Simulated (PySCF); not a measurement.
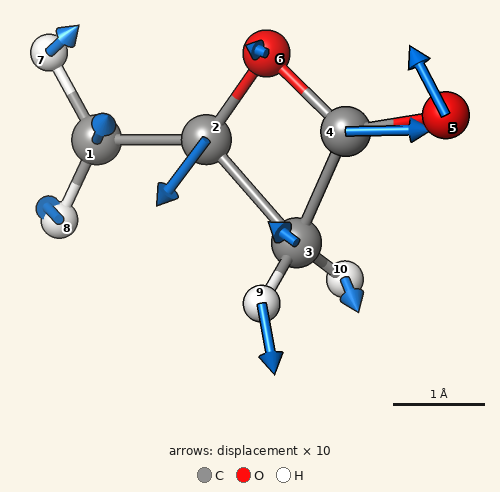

This is a relaxation of C$_{4}$H$_{4}$O$_{2}$. The starting structure is drawn; blue arrows show the displacements, 10 times their true length. The two geometries are superimposed by the best rigid fit.

A ball-and-stick model, seen at a tilt.

The start comes from MMFF94s. Its atoms were then displaced at random by about 0.03 Å.

Method: PBE0-D3(BJ)/def2-SVP geometry optimisation, gas phase in PySCF. 

**What happened in the run?**

C2 moves most after the best rigid fit: 0.10 Å. By element the largest moves are C 0.10 Å, O 0.09 Å, H 0.08 Å. Among the contacts that change: C4–O5 1.299 → 1.181 Å, C1–C2 1.430 → 1.323 Å, C4–O6 1.281 → 1.380 Å, C2–O6 1.307 → 1.395 Å. Among the angles between lasting bonds that change: C3–C4–O5 129.8° → 139.4°, C2–C3–C4 74.3° → 82.3°, C1–C2–C3 132.0° → 139.9°. Over 7 geometry steps the energy falls by 161.3 kJ/mol.

The PBE0-D3(BJ)/def2-SVP geometry optimisation behind this (10 atoms in its input) needed 29 s of wall time on one thread of Arm Neoverse V1, with a peak memory of 0.41 GiB. The host was shared, so the time is rough.
